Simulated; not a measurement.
# Tl chain started as a strip of triangles: one chain at several levels of theory, part 4 of 4

How many channels does the Tl chain started as a strip of triangles carry, and how sure is the answer?

DFT PBE, plane waves, PAW; relaxation of a chain's period (the session's first sound run).

So far. Step 11 (The relaxed wire, cutoff 1800 eV): The cell's length comes to 3.056 Å, -0.1 % against the first run, with no moment. Step 12 (Relaxing the period): The cell's length comes to 3.057 Å, +0.0 % against the first run, with spin left out.

## (14) Two-component spinors (continued)

Level of this step: DFT PBE, plane waves, fully relativistic PAW; channels of a perfect chain with spin-orbit coupling.

Open channels of the lead, both spins against energy, zero at the Fermi level:

| energy (eV) | open channels of the lead, both spins |
| --- | --- |
| -0.420 | 6 |
| -0.385 | 6 |
| -0.315 | 8 |
| -0.280 | 8 |
| -0.210 | 8 |
| -0.175 | 8 |
| -0.140 | 8 |
| -0.070 | 8 |
| -0.035 | 8 |
| 0.000 | 8 |
| 0.035 | 8 |
| 0.070 | 8 |
| 0.140 | 8 |
| 0.175 | 8 |
| 0.210 | 8 |
| 0.280 | 8 |
| 0.315 | 8 |
| 0.385 | 8 |
| 0.420 | 8 |

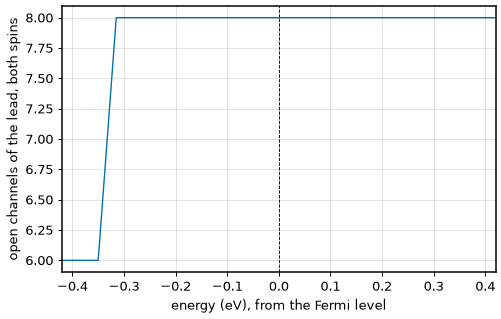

Open channels of the lead, both spins, plotted against energy.

The slowest values at each energy, most degenerate partners merged, listed up to 1.5 1/Å. The Im kz of the slowest decaying states by energy, zero at the Fermi level:

| energy (eV) | decay 1 (Å⁻¹) | decay 2 (Å⁻¹) | decay 3 (Å⁻¹) | decay 4 (Å⁻¹) |
| --- | --- | --- | --- | --- |
| -0.385 | 0.112 | 0.552 | 0.834 | 0.930 |
| -0.315 | 0.541 | 0.829 | 0.919 | 1.09 |
| -0.210 | 0.523 | 0.820 | 0.904 | 1.08 |
| -0.105 | 0.505 | 0.812 | 0.887 | 1.07 |
| 0.000 | 0.486 | 0.803 | 0.871 | 1.06 |
| 0.105 | 0.466 | 0.794 | 0.854 | 1.04 |
| 0.210 | 0.444 | 0.785 | 0.837 | 1.03 |
| 0.315 | 0.422 | 0.775 | 0.820 | 1.02 |
| 0.385 | 0.405 | 0.769 | 0.808 | 1.01 |

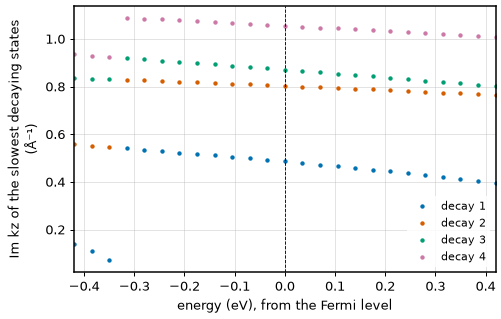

Im kz of the slowest decaying states, plotted against energy.

The electronic bands at the labelled points (eV, zero at the Fermi level):

| point | band 25 | band 26 | band 27 | band 28 | band 29 | band 30 | band 31 | band 32 |
| --- | --- | --- | --- | --- | --- | --- | --- | --- |
| Γ | -0.83 | -0.83 | -0.33 | -0.33 | 1.20 | 1.20 | 2.77 | 2.77 |
| Z | -0.82 | -0.82 | -0.82 | -0.82 | 3.23 | 3.23 | 3.23 | 3.23 |

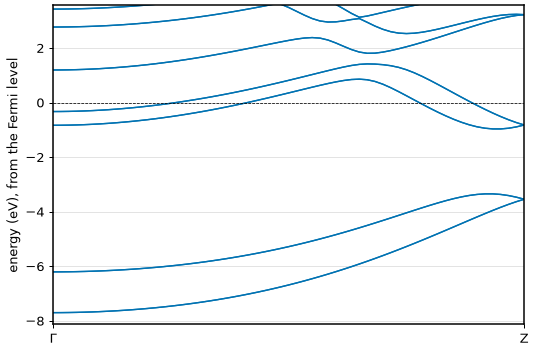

Electronic bands along the path.

At the computed energy nearest the Fermi level there are 8 spinor channels, and the thermal average gives 4.00 G₀.

## (15) A varied input

This step: DFT PBE, plane waves, PAW; channels and complex bands of a perfect chain; changed: crystal.lattice = [[6.3, 0.0, 0.0], [0.0, 5.25, 0.0], [0.0, 0.0, 2.14005124]], scf.max_iter = 80.

The input of the run on the perfect lead (PBE) is made doubtful on purpose. The ELF is not written this time.

The cell differs from the one that the last finished run ended in (a 9.000 → 6.300 Å (vacuum), b 7.500 → 5.250 Å (vacuum), c 3.057 → 2.140 Å).

input.yaml

```yaml
crystal:
  lattice:
    - [6.3, 0.0, 0.0]
    - [0.0, 5.25, 0.0]
    - [0.0, 0.0, 2.14005124]
  atoms:
    - { symbol: Tl, position: [0.324278319, 0.5, 0.0] }
    - { symbol: Tl, position: [0.675721681, 0.5, 0.5] }
kpoints:
  mp_grid: { grid: [1, 1, 27] }
  band_path: { path: ["Γ", Z], npoints: 60 }
scf:
  occupations: { method: fermi_dirac, width: 0.05 }
  max_iter: 80
hamiltonian:
  xc: pbe
output:
  transmission:
    e_range: [-2, 2]
    de: 0.035
    kmesh: [1, 1]
    reduced_basis: true
    leads: [[0, 0]]
  dos: { projected: true, e_range: [-6, 4] }
  write_potential: true
  write_density: true
  volumetric_format: npy
```

On the command line:

```bash
> dft run input.yaml --threads 4 --pin off --max-ram 8192MiB --backend cpu --events-out ev --progress --plain --runs-dir out
```

Numbers of over 12 decimals in the logs are rounded to 6 here.

Output:

```text
[...]
Crystal: 2 atoms, lattice volume = 70.782 Å³
Basis set: ecut = 420 eV, 1407 PW (Γ)
Bands: 17, of which v1, the nominal top of the filled ones, is band 13 counted from 1 (12 counted from 0)
Symmetry: 8 space group operations
[...]
k-points: 14 of 27
[...]
SCF iter   1: F=—  HF=-22876.860208 eV  |F-HF|=—  |Δ(HF+E_count)|=         —  Δρ=7.61e-3  dr2=1.22e-1  ethr=1.77e-3  ⟨swp⟩=7.0  Hψ=1543  notcnv=0
[...]
SCF iter   8: F=-22876.852844 eV  HF=-22876.852844 eV  |F-HF|=1.82e-9  |Δ(HF+E_count)|=   9.29e-8  Δρ=1.93e-6  dr2=5.34e-9  ethr=3.85e-10  ⟨swp⟩=6.3  Hψ=829  notcnv=0
SCF 1 converged in 8 iterations: F = -22876.852844 eV  dr2 = 5.34e-9
[...]
transmission: 3 of 3 steps passed
SCF converged after 8 iterations
Free energy (F): -22876.852844 eV
[...]
Internal energy: -22876.846681 eV  (E = F + TS)
E sigma→0 (E₀):  -22876.849762 eV
Entropy (-TS):   -0.006163 eV (-3.081 meV/atom)
Fermi energy:    8.467105 eV
[...]
--- Band table (eV; the first three rows and the last of 14) ---
  k-point 0: bands = [... 9 lower, -3.0804, -2.6116, 1.0741, 4.6129, 5.0355, 8.8824, 10.4012, 13.8749]
  k-point 1: bands = [... 9 lower, -3.1860, -2.6901, 1.1270, 4.7319, 5.1432, 8.9834, 10.4407, 13.9333]
  k-point 2: bands = [... 9 lower, -3.4815, -2.8812, 1.2786, 5.0672, 5.4489, 9.2741, 10.5595, 14.1068]
  k-point 13: bands = [... 9 lower, -2.6198, 5.6575, 6.9874, 11.2844, 12.4448, 13.9137, 14.6630, 14.8946]
--- Transmission ---
  basis      : 289 plane waves across, 3 finite elements along
  points     : 1, standing for a mesh of 1 x 1
  unconverged: the k-mesh may be too coarse, since an axis without vacuum has one point: set a kmesh with more there, and mesh_tolerance
[...]
crystal 0  : Tl2, at the sites [0, 0], period 2.1401 Å: whole cells are its period
[...]
filled         : 111.1 meV over the level at which it is neutral
    channels       : 2.000000e0 a spin
[...]
```

It took 44 s on 4 threads of AMD EPYC 7R43, shared host; peak memory 1.2 GiB; 2.8 min of CPU time.

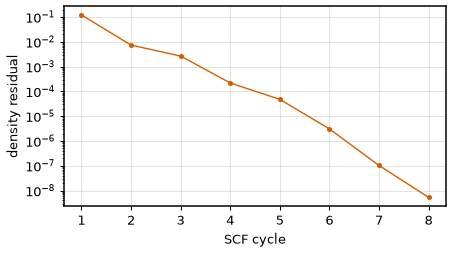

Residual by cycle in this run.

The run finished. A setting was moved off its sound value on purpose, so it serves as a test and not as the result.

The fault put into the input: a lattice far too small (crystal.lattice).

## (16) Outcome

```yaml
cell_length_pbe: 3.057 Å
cell_length_r2scan: 2.981 Å
cell_length_lda: 2.903 Å
cell_length_pbesol: 2.954 Å
cell_length_pbe_jth_files: 3.056 Å
cell_length_pbe_no_spin: 3.057 Å
conductance_pbe: 4.00 G₀
conductance_r2scan: 4.00 G₀
conductance_lda: 4.00 G₀
conductance_pbesol: 4.00 G₀
conductance_with_spin_orbit_coupling: 4.00 G₀
```

Under PBE the cell's length is 3.06 Å, no moment survives, and it is a metal with 4 channels a spin next to the Fermi level, 4.00 G₀ at 300 K. The cell's length spans 5.3 % over the functionals, shortest under LDA and longest under PBE. A perfect wire passes every open channel, so the conductance counts half a G₀ for each forward-moving state at the Fermi level, spin by spin. At the relaxed period it forms two rows 3.16 Å apart, with 3.51 Å between atoms of unlike rows and 3.06 Å along a row: two rows, each more tightly bound in itself than to the other. Transport is coherent and elastic here: the atoms are frozen, so scattering by vibrations plays no part.

[Logs are printed without paths, hosts, clocks, repeated set-up lines and the standing remarks that a program may print on its own settings, such as how far it seeks lower states.]

[Hosts, paths, dates, database ids (printed as entryN), source tags and the programs' standing remarks are cut or masked in the printed files.]
